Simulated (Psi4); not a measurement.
# [AlF4]− (fluoroaluminate): a chain of runs

Wanted: a structure relaxation (singlet [AlF4]−, PBE0/def2-TZVPD), then a single-point energy (doublet AlF4, UPBE0/def2-TZVPD), then a structure relaxation (doublet AlF4, UPBE0/def2-TZVPD) of AlF4. 

Program for the calculation: Psi4 1.11.

## Step 1: Starting point

[AlF4]− has 5 atoms, charge -1, and is taken as a singlet. SMILES: `[F][Al-]([F])([F])[F]`. The shape is that of a PBE0-D4/def2-TZVPD optimisation. The run starts from this shape.

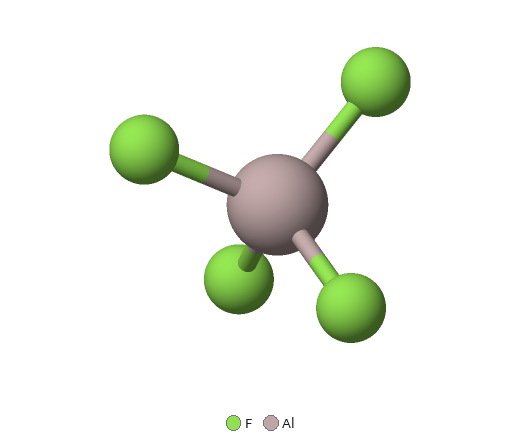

The structure, seen from a chosen angle (fluorine green, aluminium light grey).

## Step 2: A structure relaxation at PBE0/def2-TZVPD (density fitting) (run 1)

File alf4.xyz:

```xyz
5
AlF4
F     -0.101500    -0.294000     1.660000
Al     0.000000     0.000000     0.000000
F     -1.343000     0.895800    -0.496200
F      0.034500    -1.469900    -0.831000
F      1.409900     0.868100    -0.332800
```

File alf4.py:

```python
import psi4

psi4.set_memory(1600000000)
psi4.set_num_threads(1)
psi4.set_output_file('run.log', False)

with open('alf4.xyz') as f:
    atoms = ''.join(f.readlines()[2:])
geom = psi4.geometry('-1 1\n' + atoms + 'symmetry c1')

result, w = psi4.optimize("pbe0/def2-TZVPD", return_wfn=True)
print(f'pbe0/def2-TZVPD energy: {result:.10f} Eh')
geom.save_xyz_file('final.xyz', False)
```

Command:

```
$ python alf4.py
```

run.log:

```text
WARNING  [psi4.optking:38] Some dependencies such as QCElemental have not yet finished migration to pydantic v2. If issues are encountered please downgrade pydantic or upgrade QCElemental as appropriate
    			-----------------------------------------

    			 OPTKING 3.0: for geometry optimizations

    			        with contributions from

    			-----------------------------------------

		 -- Optimization Parameters --
	GEOM_MAXITER                   =              50
	ALG_GEOM_MAXITER               =              50
	PRINT                          =               1
	OPT_TYPE                       =             MIN
	STEP_TYPE                      =             RFO
	PROGRAM                        =            PSI4
	STEEPEST_DESCENT_TYPE          =         OVERLAP
	CONJUGATE_GRADIENT_TYPE        =        FLETCHER
	OPT_COORDINATES                =        INTERNAL
	RFO_FOLLOW_ROOT                =           False
	RFO_ROOT                       =               0
	ACCEPT_SYMMETRY_BREAKING       =           False
	DYNAMIC_LVL                    =               0
	DYNAMIC_LVL_MAX                =               0
	IRC_STEP_SIZE                  =             0.2
	IRC_DIRECTION                  =         FORWARD
	IRC_POINTS                     =              20
	IRC_MODE                       =          NORMAL
	IRC_CONVERGENCE                =            -0.7
	INTRAFRAG_STEP_LIMIT           =             0.5
	INTRAFRAG_STEP_LIMIT_MIN       =           0.001
	INTRAFRAG_STEP_LIMIT_MAX       =             1.0
	INTERFRAG_STEP_LIMIT           =             0.5
	INTERFRAG_STEP_LIMIT_MIN       =           0.001
	INTERFRAG_STEP_LIMIT_MAX       =             1.0
	ENSURE_BT_CONVERGENCE          =           False
	SIMPLE_STEP_SCALING            =           False
	CONSECUTIVE_BACKSTEPS          =               0
	RFO_NORMALIZATION_MAX          =             100
	RSRFO_ALPHA_MAX                =     100000000.0
	PRINT_TRAJECTORY_XYZ_FILE      =           False
	WRITE_TRAJECTORY               =           False
	FROZEN_DISTANCE                =
	FROZEN_BEND                    =
gradient() will perform analytic gradient computation.

   => Loading Basis Set <=

    Name: DEF2-TZVPD
    Role: ORBITAL
    Keyword: BASIS

         ---------------------------------------------------------
                                   SCF
                              RKS Reference
                        1 Threads,   1525 MiB Core
         ---------------------------------------------------------

  ==> Geometry <==

    Molecular point group: c1
    Full point group: C1

    Geometry (in Angstrom), charge = -1, multiplicity = 1:

       Center              X                  Y                   Z               Mass
    ------------   -----------------  -----------------  -----------------  -----------------
         F           -0.101481550497    -0.294000000000     1.660000000000    18.998403162730
         AL           0.000018449503     0.000000000000     0.000000000000    26.981538530000
         F           -1.342981550497     0.895800000000    -0.496200000000    18.998403162730
         F            0.034518449503    -1.469900000000    -0.831000000000    18.998403162730
         F            1.409918449503     0.868100000000    -0.332800000000    18.998403162730

  Running in c1 symmetry.

  Rotational constants: A =      0.11666  B =      0.11666  C =      0.11666 [cm^-1]
  Rotational constants: A =   3497.37783  B =   3497.33105  C =   3497.28129 [MHz]
  Nuclear repulsion =  239.890506033856099

  Charge       = -1
  Multiplicity = 1
  Electrons    = 50
  Nalpha       = 25
  Nbeta        = 25

  ==> Algorithm <==

  SCF Algorithm Type is DF.
  DIIS enabled.
  MOM disabled.
  Fractional occupation disabled.
  Guess Type is SAD.
  Energy threshold   = 1.00e-08
  Density threshold  = 1.00e-08
  Integral threshold = 1.00e-12

  ==> Primary Basis <==

  Basis Set: DEF2-TZVPD
    Blend: DEF2-TZVPD
    Number of shells: 71
    Number of basis functions: 203
    Number of Cartesian functions: 233
    Spherical Harmonics?: true
    Max angular momentum: 3

  ==> DFT Potential <==

   => LibXC <=

    Version 7.1.2

   => Composite Functional: PBE0 <=

    PBE0 Hyb-GGA Exchange-Correlation Functional

    Deriv               =              1
    GGA                 =           TRUE
    Meta                =          FALSE

    Exchange Hybrid     =           TRUE
    MP2 Hybrid          =          FALSE

   => Exchange Functionals <=

    0.7500   Perdew, Burke & Ernzerhof

   => Exact (HF) Exchange <=

    0.2500               HF

   => Correlation Functionals <=

    1.0000   Perdew, Burke & Ernzerhof

   => LibXC Density Thresholds  <==

    XC_HYB_GGA_XC_PBEH:  1.00E-15

   => Molecular Quadrature <=

    Radial Scheme          =       TREUTLER
    Pruning Scheme         =           NONE
    Nuclear Scheme         =       TREUTLER

    Blocking Scheme        =         OCTREE
    BS radius alpha        =              1
    Pruning alpha          =              1
    Radial Points          =             75
    Spherical Points       =            302
    Total Points           =         110105
    Total Blocks           =            881
    Max Points             =            256
    Max Functions          =            196
    Weights Tolerance      =       1.00E-15

   => Loading Basis Set <=

    Name: (DEF2-TZVPD AUX)
    Role: JKFIT
    Keyword: DF_BASIS_SCF

  ==> Integral Setup <==

  DFHelper Memory: AOs need 0.139 GiB; user supplied 0.645 GiB.
  SCF_SUBTYPE=INCORE selected. In-core MEM_DF algorithm will be used.
  Using in-core AOs.

  ==> MemDFJK: Density-Fitted J/K Matrices <==

[... 144 lines left out ...]
	                                 ==> Convergence Check <==
[... 1 line left out ...]
	Measures of convergence in internal coordinates in au.
[... 4 lines left out ...]
	   Step    Total Energy     Delta E     Max Force     RMS Force      Max Disp      RMS Disp   ~
[... 1 line left out ...]
	  Convergence Criteria     1.00e-06 *    3.00e-04 *             o    1.20e-03 *             o~
[... 191 lines left out ...]
	Current energy:      -641.9113483405
[... 31 lines left out ...]
	                                 ==> Convergence Check <==

	Measures of convergence in internal coordinates in au.

	Criteria marked as inactive (o), active & met (*), and active & unmet ( ).

	----------------------------------------------------------------------------------------------
	   Step    Total Energy     Delta E     Max Force     RMS Force      Max Disp      RMS Disp
	----------------------------------------------------------------------------------------------
	  Convergence Criteria     1.00e-06 *    3.00e-04 *             o    1.20e-03 *             o
	----------------------------------------------------------------------------------------------
	     2    -641.91134834    1.47e-05      1.99e-04 *    7.54e-05 o    9.88e-04 *    3.85e-04 o  ~
	----------------------------------------------------------------------------------------------

	                      ===> Final Convergence Report <===

	----------------------------------------------------------------------------
	|   Required Criteria    |  One or More Criteria  |   Alternate Criteria   |
	----------------------------------------------------------------------------
	| [x]     max_force      | [ ]       max_DE       |                        |
	|                        | [x]      max_disp      |                        |
	----------------------------------------------------------------------------

	Fragment 1 (Ang)

	    F  -0.1016047515  -0.2943369436   1.6604285736
	   Al  -0.0000797560   0.0001673471  -0.0000473102
	    F  -1.3438692764   0.8962267278  -0.4963085897
	    F   0.0347888444  -1.4703216903  -0.8310005274
	    F   1.4108108538   0.8682218201  -0.3330750747

	==> Optimization Summary <==

	Measures of convergence in internal coordinates in au. (Any backward steps not shown.)

	---------------------------------------------------------------------------------------------------------------  ~

	 Step         Total Energy             Delta E       MAX Force       RMS Force        MAX Disp        RMS Disp   ~

	---------------------------------------------------------------------------------------------------------------  ~

	     1    -641.911362998246   -641.911362998246      0.00032115      0.00009222      0.00086185      0.00038354  ~
	     2    -641.911348340487      0.000014657758      0.00019856      0.00007539      0.00098812      0.00038481  ~
	----------------------------------------------------------------------------------------------------------------

 =           TRUE
    Meta                =          FALSE

    Exchange Hybrid     =           TRUE
    MP2 Hybrid          =          FALSE

   => Exchange Functionals <=

    0.7500   Perdew, Burke & Ernzerhof

   => Exact (HF) Exchange <=

    0.2500               HF

   => Correlation Functionals <=

    1.0000   Perdew, Burke & Ernzerhof

   => LibXC Density Thresholds  <==

    XC_HYB_GGA_XC_PBEH:  1.00E-15

   => Molecular Quadrature <=

    Radial Scheme          =       TREUTLER
    Pruning Scheme         =           NONE
    Nuclear Scheme         =       TREUTLER

    Blocking Scheme        =         OCTREE
    BS radius alpha        =              1
    Pruning alpha          =              1
    Radial Points          =             75
    Spherical Points       =            302
    Total Points           =         110081
    Total Blocks           =            892
    Max Points             =            256
    Max Functions          =            196
    Weights Tolerance      =       1.00E-15

  -Total Gradient:
     Atom            X                  Y                   Z
    ------   -----------------  -----------------  -----------------
       1        0.000035847014     0.000070072045    -0.000227914331
       2        0.000017810528    -0.000060581093     0.000029948954
       3       -0.000008640416     0.000015574948    -0.000178816415
       4        0.000045568019     0.000205541916     0.000031651275
       5       -0.000097661603    -0.000098246273     0.000059568334

	total time  =          2 seconds =       0.03 minutes

    			-----------------------------------------

    			 OPTKING 3.0: for geometry optimizations

    			        with contributions from

    			-----------------------------------------

	                            ===> Fragment 1 <==

	 Z (Atomic Numbers)          Masses                          Geom
	       9.000000            18.998403         -0.19138690 -0.55585292  3.13721891
	      13.000000            26.981539         -0.00020649  0.00019221  0.00001317
	       9.000000            18.998403         -2.53894390  1.69312772 -0.93812707
	       9.000000            18.998403          0.06547413 -2.77776506 -1.57030670
	       9.000000            18.998403          2.66514992  1.64021729 -0.62880384

	 - Coordinate -           - BOHR/RAD -       - ANG/DEG -
	 R(1,2)           =         3.191833           1.689045
	 R(2,3)           =         3.192386           1.689338
	 R(2,4)           =         3.191750           1.689001
[... 18 lines of this table left out ...]
	 O(5,2,3,4)       =        -0.955227         -54.730483

	        --- Internal Coordinate Step in ANG or DEG, aJ/ANG or AJ/DEG ---
	-------------------------------------------------------------------------------
	           Coordinate      Previous         Force          Change          New
	           ----------      --------        ------          ------        ------
	               R(1,2)       1.68905        0.00146        0.00040       1.68944
	               R(2,3)       1.68934       -0.00029        0.00033       1.68967
	               R(2,4)       1.68900        0.00164        0.00039       1.68939
[... 18 lines of this table left out ...]
	           O(5,2,3,4)     -54.73048       -0.00000        0.00588     -54.72461
	-------------------------------------------------------------------------------

	                                 ==> Convergence Check <==

	Measures of convergence in internal coordinates in au.

	Criteria marked as inactive (o), active & met (*), and active & unmet ( ).

	----------------------------------------------------------------------------------------------
	   Step    Total Energy     Delta E     Max Force     RMS Force      Max Disp      RMS Disp
	----------------------------------------------------------------------------------------------
	  Convergence Criteria     1.00e-06 *    3.00e-04 *             o    1.20e-03 *             o
	----------------------------------------------------------------------------------------------
	     2    -641.91134834    1.47e-05      1.99e-04 *    7.54e-05 o    9.88e-04 *    3.85e-04 o  ~
	----------------------------------------------------------------------------------------------

Next Geometry in Ang
	Fragment 1 (Ang)

	    F  -0.1016047515  -0.2943369436   1.6604285736
	   Al  -0.0000797560   0.0001673471  -0.0000473102
	    F  -1.3438692764   0.8962267278  -0.4963085897
	    F   0.0347888444  -1.4703216903  -0.8310005274
	    F   1.4108108538   0.8682218201  -0.3330750747

    Final optimized geometry and variables:
    Molecular point group: c1
    Full point group: C1

    Geometry (in Angstrom), charge = -1, multiplicity = 1:

    F           -0.101277583632    -0.294144700072     1.660144754047
    AL          -0.000109267604     0.000101710796     0.000006968945
    F           -1.343551253572     0.895964603364    -0.496435466980
    F            0.034647419598    -1.469929965112    -0.830970521790
    F            1.410336599494     0.867965612114    -0.332748662574
```

The script printed:

```text
Optimizer: Optimization complete!
pbe0/def2-TZVPD energy: -641.9113483405 Eh
```

Wall time 13 s (1 thread of AMD EPYC 9R45 (Zen 5), shared host); peak memory 0.89 GiB.

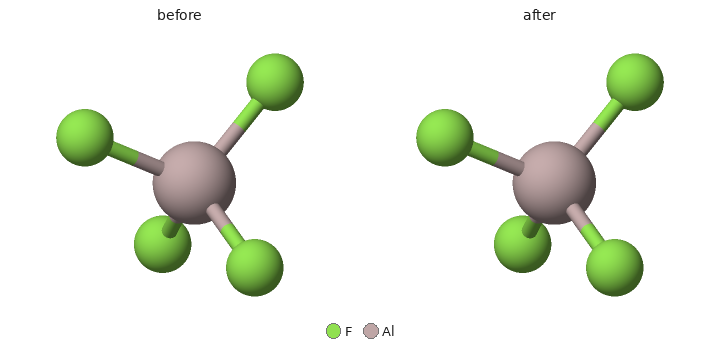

Before and after, at one scale.

After the run. Bond lengths: F1–Al2 1.689 Å, Al2–F3 1.689 Å, Al2–F4 1.689 Å, Al2–F5 1.689 Å. Angles: F1–Al2–F3 109.5°, F1–Al2–F4 109.5°, F1–Al2–F5 109.5°, F3–Al2–F4 109.5°, F3–Al2–F5 109.5°, F4–Al2–F5 109.5°.

## Step 3: Doublet neutral AlF4: the energy at UPBE0/def2-TZVPD (density fitting) (run 2)

File alf4.dat:

```
memory 1600 MB

molecule mol {
  0 2
  F
  Al 1 r2
  F 2 r3 1 a3
  F 2 r4 1 a4 3 d4
  F 2 r5 4 a5 1 d5

  r2 = 1.689045
  r3 = 1.689338
  a3 = 109.4868
  r4 = 1.689002
  a4 = 109.46203
  d4 = -120.00419
  r5 = 1.689163
  a5 = 109.45529
  d5 = 119.97041
  symmetry c1
}

set reference uks

energy("pbe0/def2-TZVPD")
```

Command:

```
$ psi4 -i alf4.dat -o alf4.out -n 1
```

alf4.out, shortened:

```text
[...]
  Running in c1 symmetry.
[...]
  Nuclear repulsion =  239.853226647019824
[...]
  Multiplicity = 2
[...]
  Nalpha       = 25
  Nbeta        = 24
[...]
    Number of basis functions: 203
[...]
   @DF-UKS iter   1:  -641.49385800750292   -8.76518e-01   3.29693e-03 DIIS/ADIIS
[...]
   @DF-UKS iter  19:  -641.62451158558451   -7.34410e-08   5.05383e-07 DIIS
[...]
   @S^2 Observed:                7.574729357E-01
[...]
    Orbital Energies [Eh]
    ---------------------
    Alpha Occupied:
       1A    -56.216112     2A    -24.838112     3A    -24.838067
       4A    -24.802103     5A    -24.801774     6A     -4.244048
       7A     -2.775328     8A     -2.774887     9A     -2.774462
      10A     -1.274212    11A     -1.265066    12A     -1.238218
      13A     -1.232128    14A     -0.580285    15A     -0.547896
      16A     -0.546125    17A     -0.525555    18A     -0.518189
      19A     -0.518017    20A     -0.508945    21A     -0.493687
      22A     -0.492259    23A     -0.482461    24A     -0.480659
      25A     -0.459937
    Alpha Virtual:
[...]
  @DF-UKS Final Energy:  -641.62451158558451
   => Energetics <=
    Nuclear Repulsion Energy =            239.8532266470198238
    One-Electron Energy =               -1373.0360683103504016
    Two-Electron Energy =                 537.0708845542310428
    DFT Exchange-Correlation Energy =     -45.5125544764848513
    Empirical Dispersion Energy =           0.0000000000000000
    VV10 Nonlocal Energy =                  0.0000000000000000
    Total Energy =                       -641.6245115855845143
[...]
 Multipole Moments:
 ------------------------------------------------------------------------------------
     Multipole            Electronic (a.u.)      Nuclear  (a.u.)        Total (a.u.)
 ------------------------------------------------------------------------------------
 L = 1.  Multiply by 2.5417464519 to convert [e a0] to [Debye]
 Dipole X            :          0.1762838            0.0000137            0.1762975
 Dipole Y            :         -0.1019607           -0.0000601           -0.1020209
 Dipole Z            :          0.1424364            0.0000017            0.1424382
 Magnitude           :                                                    0.2485512
[...]
```

It took 17 s on 1 thread of AMD EPYC 9R45 (Zen 5), shared host; peak memory 0.84 GiB.

(Part 1 of 2 ends here.)
